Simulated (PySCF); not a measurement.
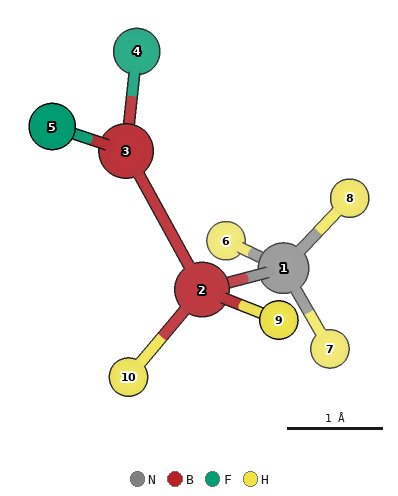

**Figure 1.** The structure as given in the input (ball-and-stick view, seen at a tilt; atoms are numbered from 1 in the order of the input). Bond lengths as drawn: B–B 1.69 Å, B–F 1.33 to 1.35 Å, B–H 1.22 to 1.23 Å, B–N 1.63 Å and H–N 1.02 Å.

**Run report: B₂NH₅F₂, excited-state calculation**

- system: B₂NH₅F₂
- method: TDDFT wB97X-D/def2-SVPD, vertical, gas phase, core orbitals frozen in the response (PySCF 2.14.0)

The geometry comes from this level: PBE0-D3(BJ)/def2-SVP.

## The program's output
```
coarse grid: 8512 points
cycle   1  E = -306.8601470427  dE =  4.078e-01  |g| = 6.371e-01  |ddm| = 4.065e+00
cycle   2  E = -306.8803210952  dE = -2.017e-02  |g| = 6.658e-01  |ddm| = 1.469e+00
cycle   3  E = -306.9465380306  dE = -6.622e-02  |g| = 5.080e-02  |ddm| = 5.091e-01
cycle   4  E = -306.9472124485  dE = -6.744e-04  |g| = 1.570e-02  |ddm| = 1.262e-01
cycle   5  E = -306.9472953639  dE = -8.292e-05  |g| = 2.350e-03  |ddm| = 4.594e-02
cycle   6  E = -306.9472982621  dE = -2.898e-06  |g| = 6.071e-04  |ddm| = 1.150e-02
final grid: 83480 points
cycle   7  E = -306.9782353285  dE = -8.352e-05  |g| = 6.827e-03  |ddm| = 2.047e-01
cycle   8  E = -306.9782372856  dE = -1.957e-06  |g| = 6.639e-03  |ddm| = 3.437e-02
cycle   9  E = -306.9782450246  dE = -7.739e-06  |g| = 4.603e-04  |ddm| = 4.992e-03
cycle  10  E = -306.9782450818  dE = -5.721e-08  |g| = 2.868e-04  |ddm| = 3.669e-03
cycle  11  E = -306.9782450992  dE = -1.739e-08  |g| = 6.440e-05  |ddm| = 6.975e-04
cycle  12  E = -306.9782451002  dE = -1.003e-09  |g| = 1.503e-05  |ddm| = 1.420e-04
cycle  13  E = -306.9782451004  dE = -1.313e-10  |g| = 5.265e-06  |ddm| = 7.921e-05
```

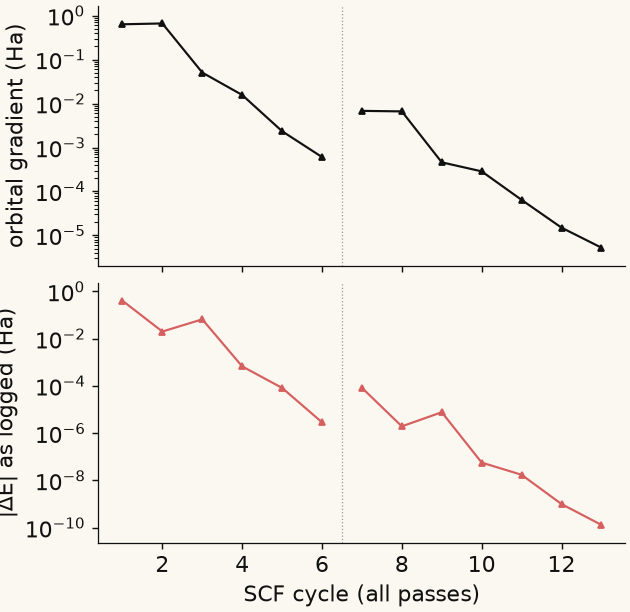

**Figure 2.** Convergence of the self-consistent field: orbital gradient and size of the energy change against the SCF cycle. The dotted line marks the change from a coarse to the final integration grid. The first 6 cycles use a coarse grid, the final grid takes over at cycle 7, and the field converges after 13 cycles in all.

```
converged SCF energy = -306.9782451004

Static polarisability (au): isotropic 42.667, principal 38.998 43.196 45.806

Singlet excitations
state   eV       nm        f      main configurations
  1   6.6579    186.2   0.01360   H->L 0.95
  2   7.0211    176.6   0.04277   H->L+1 0.85, H->L+2 0.08
  3   7.2398    171.3   0.03089   H-1->L 0.95
  4   8.1281    152.5   0.10051   H->L+2 0.51, H-1->L+1 0.28
  5   8.2468    150.3   0.08286   H-1->L+1 0.52, H->L+2 0.33
  6   8.4462    146.8   0.01308   H->L+3 0.85, H-1->L+1 0.09
  7   8.7749    141.3   0.01142   H->L+4 0.84
  8   8.8162    140.6   0.00843   H-1->L+2 0.66, H->L+4 0.10, H-1->L+5 0.10
  9   8.9486    138.6   0.09257   H-1->L+3 0.89
 10   9.2985    133.3   0.06628   H-2->L 0.62, H-1->L+4 0.22, H->L+5 0.09

Triplet excitations (Tamm-Dancoff, eV): 5.8336 6.5512 7.1681 7.5083
Vertical ionisation energy (delta-SCF) = 10.1173 eV
```

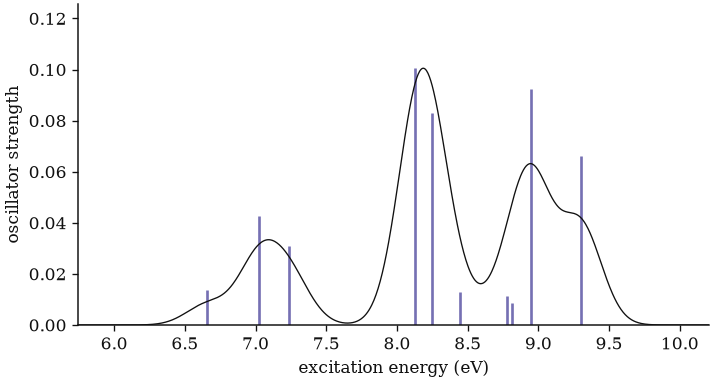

**Figure 3.** Computed excitations as sticks (degenerate states added up, dark ones marked on the axis), with a Gaussian envelope of 0.35 eV full width at half maximum, scaled to the tallest. Of the 10 states the lowest lies at 6.66 eV (f = 0.014); the strongest line is at 8.13 eV, or 153 nm (f = 0.101).

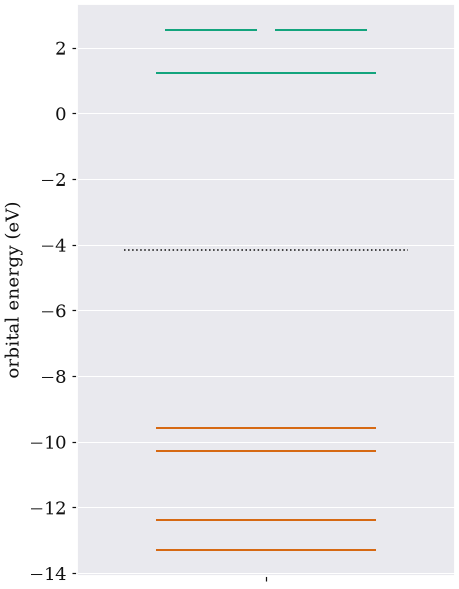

**Figure 4.** Orbital energies near the frontier; the dotted line parts filled from empty levels, and levels within 0.02 eV of each other stand side by side. Highest filled −9.58 eV, lowest empty 1.24 eV, 10.82 eV apart.

This output came from the following input.

## Input
```
{"job": {"kind": "uv", "xc": "wB97X-D", "basis": "def2-SVPD", "ip": true}, "charge": 0, "multiplicity": 1}
N     -1.200022     0.206943     0.116826
B      0.137183    -0.407650    -0.587424
B      1.459136     0.085908     0.350728
F      1.271263     0.807427     1.475842
F      2.738995    -0.168572     0.106686
H     -1.279394    -0.100883     1.087244
H     -2.049336    -0.074377    -0.373589
H     -1.171097     1.227377     0.132709
H      0.153806     0.031461    -1.730416
H     -0.010687    -1.623948    -0.593581
```

The first line tells a small driver script what to run in PySCF; the rest is the geometry in Å.

Launched with:
```bash
OMP_NUM_THREADS=1 python <driver script> task.json out
```

## Summary

- outcome: converged
- total energy: −306.978245 hartree
- HOMO: −9.58 eV
- LUMO: 1.24 eV
- dipole moment: 6.04 D
- mean polarisability: 42.67 a.u.
- vertical ionisation energy: 10.12 eV
- lowest singlet excitation: 6.66 eV
- hardware: 1 CPU thread, shared host
- wall time: 40 s
- peak memory: 0.7 GiB

Hardware: one thread of Arm Neoverse V1. The machine was shared with other jobs.
